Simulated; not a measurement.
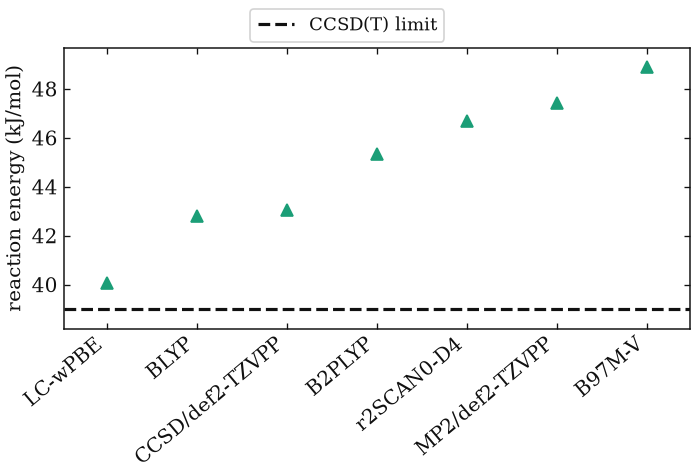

Electronic reaction energy of GeH₂O₂F₂ ([OH][Ge]([OH])([F])[F]) + H₂ ([H][H]) → GeH₃O₂F ([OH][GeH]([OH])[F]) + HF (F) (SMILES in brackets) at several levels (functionals in def2-TZVPP unless a basis is named), isolated molecules at PBE0-D4 triple-zeta geometries, minima by their frequencies, no zero-point or thermal terms. The line is frozen-core CCSD(T) at the basis limit (MP2 extrapolated from triple and quadruple zeta, plus CCSD(T) less MP2 in a smaller set). B2PLYP holds a correlation term that converges slowly with the basis, so part of the distance to the limit is basis error. No dispersion term is added to LC-wPBE, BLYP and B2PLYP. The distance of CCSD/def2-TZVPP and MP2/def2-TZVPP to the limit includes basis error. The limit lies 6.3 kJ/mol from CCSD(T)/def2-TZVPP, so the line itself is uncertain by a part of that.

Which level comes closest to the line (CCSD(T) limit), and which misses most?

Closest LC-wPBE (40.1 kJ/mol), against 39.0 kJ/mol; farthest B97M-V (48.9 kJ/mol).

What do zero-point energy and temperature add?

Zero-point change 12.7 kJ/mol; at 298.15 K and 1 bar the CCSD(T) limit plus thermal terms gives an enthalpy of reaction of 49.2 and a free energy of 41.1 kJ/mol (harmonic PBE0-D4 modes, ideal gas).

Note: no scalar relativity up to krypton; outer-core shells are correlated without core-valence functions, which makes the correlated values less sure.
